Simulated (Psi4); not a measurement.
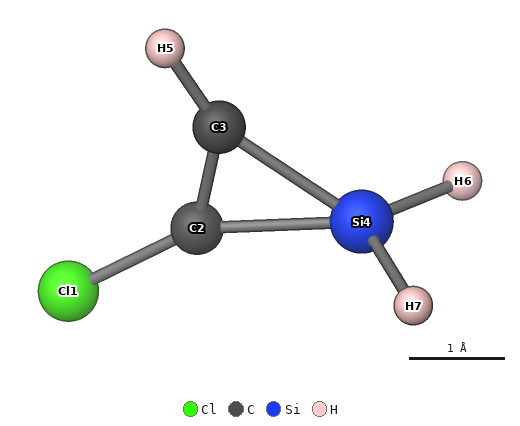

The structure (ball-and-stick view, seen at a tilt; atoms are numbered from 1 in the order of the input). Bond lengths as drawn: C–C 1.33 Å, C–Cl 1.70 Å, C–H 1.08 Å, C–Si 1.80 to 1.82 Å and H–Si 1.48 Å.

**Single-point calculation, with input and output: C$_{2}$H$_{3}$ClSi**

- system: C$_{2}$H$_{3}$ClSi, SMILES ClC1=C[SiH2]1
- method: TPSSh/cc-pVDZ, RKS (Psi4 1.11)

The geometry comes from this level: PBE0-D4/def2-TZVP.

### The input (calc.py)
```python
import psi4

psi4.set_memory(1600000000)
psi4.set_num_threads(1)
psi4.core.set_output_file('run.log', False)

m = psi4.geometry("""
Cl    -1.169200    -2.293300     0.411500
C     -0.358000    -0.819900     0.163200
C      0.836800    -0.330000     0.466700
Si    -0.185900     0.871600    -0.438900
H      1.727500    -0.673800     0.975600
H     -0.837800     2.011300     0.248800
H      0.047800     1.166200    -1.872600
symmetry c1
""")

psi4.set_options(dict(basis='cc-pVDZ', scf_type='df', guess='sapgau'))

e, wfn = psi4.energy("tpssh", molecule=m, return_wfn=True)
print(f'total energy {e:.8f} hartree = {e * 27.211386:.5f} eV')
```

Machine: 1 thread of Intel Xeon (Sapphire Rapids), 16 GiB of memory available, shared host.

Launched with:
```bash
python calc.py
```

### The program's output
```
=> Loading Basis Set <=

    Name: CC-PVDZ
    Role: ORBITAL
    Keyword: BASIS

         ---------------------------------------------------------
                                   SCF
                              RKS Reference
                        1 Threads,   1525 MiB Core
         ---------------------------------------------------------

  ==> Geometry <==

    Molecular point group: c1
    Full point group: C1

    Geometry (in Angstrom), charge = 0, multiplicity = 1:

       Center              X                  Y                   Z               Mass
    ------------   -----------------  -----------------  -----------------  -----------------
         CL          -0.731316441538    -1.547657617312     0.311286458102    34.968852682000
         C            0.079883558462    -0.074257617312     0.062986458102    12.000000000000
         C            1.274683558462     0.415642382688     0.366486458102    12.000000000000
         SI           0.251983558462     1.617242382688    -0.539113541898    27.976926534650
         H            2.165383558462     0.071842382688     0.875386458102     1.007825032230
         H           -0.399916441538     2.756942382688     0.148586458102     1.007825032230
         H            0.485683558462     1.911842382688    -1.972813541898     1.007825032230

  Running in c1 symmetry.

  Rotational constants: A =      0.53782  B =      0.08216  C =      0.07314 [cm^-1]
  Rotational constants: A =  16123.40411  B =   2463.19322  C =   2192.80981 [MHz]
  Nuclear repulsion =  179.922318629891919

  Charge       = 0
  Multiplicity = 1
  Electrons    = 46
  Nalpha       = 23
  Nbeta        = 23

  ==> Algorithm <==

  SCF Algorithm Type is DF.
  DIIS enabled.
  MOM disabled.
  Fractional occupation disabled.
  Guess Type is SAPGAU.
  Energy threshold   = 1.00e-06
  Density threshold  = 1.00e-06
  Integral threshold = 1.00e-12

  ==> Primary Basis <==

  Basis Set: CC-PVDZ
    Blend: CC-PVDZ
    Number of shells: 37
    Number of basis functions: 79
    Number of Cartesian functions: 83
    Spherical Harmonics?: true
    Max angular momentum: 2

  ==> DFT Potential <==

   => LibXC <=

    Version 7.1.2

   => Composite Functional: TPSSH <=

    TPSSh Hyb-GGA Exchange-Correlation Functional

    Deriv               =              1
    GGA                 =           TRUE
    Meta                =           TRUE

    Exchange Hybrid     =           TRUE
    MP2 Hybrid          =          FALSE

   => Exchange Functionals <=

    0.9000   Tao, Perdew, Staroverov & Scuseria

   => Exact (HF) Exchange <=

    0.1000               HF

   => Correlation Functionals <=

    1.0000   Tao, Perdew, Staroverov & Scuseria

   => LibXC Density Thresholds  <==

    XC_HYB_MGGA_XC_TPSSH:  1.00E-15

   => Molecular Quadrature <=

    Radial Scheme          =       TREUTLER
    Pruning Scheme         =           NONE
    Nuclear Scheme         =       TREUTLER

    Blocking Scheme        =         OCTREE
    BS radius alpha        =              1
    Pruning alpha          =              1
    Radial Points          =             75
    Spherical Points       =            302
    Total Points           =         150391
    Total Blocks           =           1190
    Max Points             =            255
    Max Functions          =             79
    Weights Tolerance      =       1.00E-15

   => Loading Basis Set <=

    Name: (CC-PVDZ AUX)
    Role: JKFIT
    Keyword: DF_BASIS_SCF

   => Loading Basis Set <=

    Name: SAP_HELFEM_LARGE
    Role: ORBITAL
    Keyword: SAPGAU_BASIS

  ==> Integral Setup <==

  DFHelper Memory: AOs need 0.023 GiB; user supplied 0.358 GiB.
  SCF_SUBTYPE=INCORE selected. In-core MEM_DF algorithm will be used.
  Using in-core AOs.

  ==> MemDFJK: Density-Fitted J/K Matrices <==

    J tasked:                   Yes
    K tasked:                   Yes
    wK tasked:                   No
    Memory [MiB]:               366
    Algorithm:                 Core
    Schwarz Cutoff:           1E-12
    Mask sparsity (%):       0.0000
    Fitting Condition:        1E-10

   => Auxiliary Basis Set <=

  Basis Set: (CC-PVDZ AUX)
    Blend: CC-PVDZ-JKFIT
    Number of shells: 147
    Number of basis functions: 433
    Number of Cartesian functions: 497
    Spherical Harmonics?: true
    Max angular momentum: 3

  Cached 100.0% of DFT collocation blocks in 0.760 [GiB].

  Minimum eigenvalue in the overlap matrix is 2.4351506936E-03.
  Reciprocal condition number of the overlap matrix is 5.1485840043E-04.
    Using symmetric orthogonalization.

  ==> Pre-Iterations <==

   -------------------------------------------------------
    Irrep   Nso     Nmo     Nalpha   Nbeta   Ndocc  Nsocc
   -------------------------------------------------------
     A         79      79      23      23      23       0
   -------------------------------------------------------
    Total      79      79      23      23      23       0
   -------------------------------------------------------

  ==> Iterations <==

                           Total Energy        Delta E     RMS |[F,P]|

   @DF-RKS iter   1:  -826.89878775451803   -8.26899e+02   1.45598e-02 ADIIS/DIIS
   @DF-RKS iter   2:  -825.15604217846465    1.74275e+00   2.41137e-02 ADIIS/DIIS
   @DF-RKS iter   3:  -827.64790106472276   -2.49186e+00   2.44990e-03 ADIIS/DIIS
   @DF-RKS iter   4:  -827.65415194329000   -6.25088e-03   2.28955e-03 ADIIS/DIIS
   @DF-RKS iter   5:  -827.67760327299175   -2.34513e-02   3.94390e-04 ADIIS/DIIS
   @DF-RKS iter   6:  -827.67798501498555   -3.81742e-04   2.49349e-04 ADIIS/DIIS
   @DF-RKS iter   7:  -827.67818835352239   -2.03339e-04   2.77139e-05 DIIS
   @DF-RKS iter   8:  -827.67819109417587   -2.74065e-06   5.48831e-06 DIIS
   @DF-RKS iter   9:  -827.67819122384219   -1.29666e-07   7.05150e-07 DIIS
  Energy and wave function converged.

  ==> Post-Iterations <==

   Electrons on quadrature grid:
      Ntotal   =   45.9999985089 ; deviation = -1.491e-06

    Orbital Energies [Eh]
    ---------------------

    Doubly Occupied:

       1A   -101.398801     2A    -66.025051     3A    -10.181996
       4A    -10.141950     5A     -9.390185     6A     -7.139005
       7A     -7.128934     8A     -7.127747     9A     -5.243153
      10A     -3.591657    11A     -3.591330    12A     -3.589315
      13A     -0.860551    14A     -0.770745    15A     -0.537328
      16A     -0.507002    17A     -0.455458    18A     -0.382213
      19A     -0.370966    20A     -0.339248    21A     -0.294220
      22A     -0.261970    23A     -0.261662

    Virtual:

      24A     -0.023156    25A     -0.021963    26A      0.048340
      27A      0.053295    28A      0.063242    29A      0.115961
      30A      0.122291    31A      0.226176    32A      0.252214
      33A      0.268862    34A      0.300648    35A      0.352788
      36A      0.361605    37A      0.378321    38A      0.407031
      39A      0.454193    40A      0.467295    41A      0.520402
      42A      0.544298    43A      0.554667    44A      0.569273
      45A      0.570073    46A      0.574949    47A      0.594761
      48A      0.636812    49A      0.703189    50A      0.705456
      51A      0.742116    52A      0.780299    53A      0.818101
      54A      0.862637    55A      0.905064    56A      0.933784
      57A      0.965943    58A      1.015713    59A      1.057957
      60A      1.077153    61A      1.134427    62A      1.228840
      63A      1.332911    64A      1.406752    65A      1.416936
      66A      1.467264    67A      1.518590    68A      1.591504
      69A      1.669299    70A      1.672107    71A      1.743794
      72A      1.862959    73A      1.891506    74A      1.980352
      75A      2.012118    76A      2.086778    77A      2.132296
      78A      2.234131    79A      2.757356

    Final Occupation by Irrep:
              A
    DOCC [    23 ]
    NA   [    23 ]
    NB   [    23 ]

  @DF-RKS Final Energy:  -827.67819122384219

   => Energetics <=

    Nuclear Repulsion Energy =            179.9223186298919188
    One-Electron Energy =               -1498.3370088740177835
    Two-Electron Energy =                 545.9985811262025663
    DFT Exchange-Correlation Energy =     -55.2620821059187648
    Empirical Dispersion Energy =           0.0000000000000000
    VV10 Nonlocal Energy =                  0.0000000000000000
    Total Energy =                       -827.6781912238421910

Computation Completed

Properties will be evaluated at   0.000000,   0.000000,   0.000000 [a0]

Properties computed using the SCF density matrix

 Multipole Moments:

 ------------------------------------------------------------------------------------
     Multipole            Electronic (a.u.)      Nuclear  (a.u.)        Total (a.u.)
 ------------------------------------------------------------------------------------

 L = 1.  Multiply by 2.5417464519 to convert [e a0] to [Debye]
 Dipole X            :         -2.4845425            2.7853499            0.3008074
 Dipole Y            :         -5.5144898            5.8962282            0.3817384
 Dipole Z            :          1.1597357           -1.1862244           -0.0264887
 Magnitude           :                                                    0.4867350

 ------------------------------------------------------------------------------------

	total time  =          8 seconds =       0.13 minutes
```

### Standard output
```
total energy -827.67819122 hartree = -22522.27075 eV
```

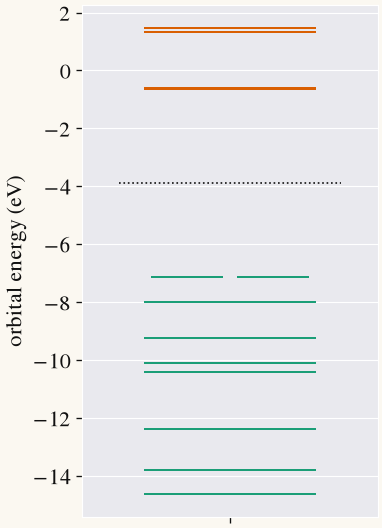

Orbital energies near the frontier; the dotted line parts filled from empty levels, and levels within 0.02 eV of each other stand side by side. Highest filled −7.12 eV, lowest empty −0.63 eV, 6.49 eV apart.

### Results in brief

```json
{"quantity": "outcome", "value": "converged"}
{"quantity": "total energy", "value": "−827.678191 hartree"}
{"quantity": "basis functions", "value": "79"}
{"quantity": "HOMO", "value": "−7.12 eV"}
{"quantity": "LUMO", "value": "−0.63 eV"}
{"quantity": "dipole moment", "value": "1.24 D"}
{"quantity": "wall time", "value": "9.6 s"}
{"quantity": "peak memory", "value": "1 GiB"}
```
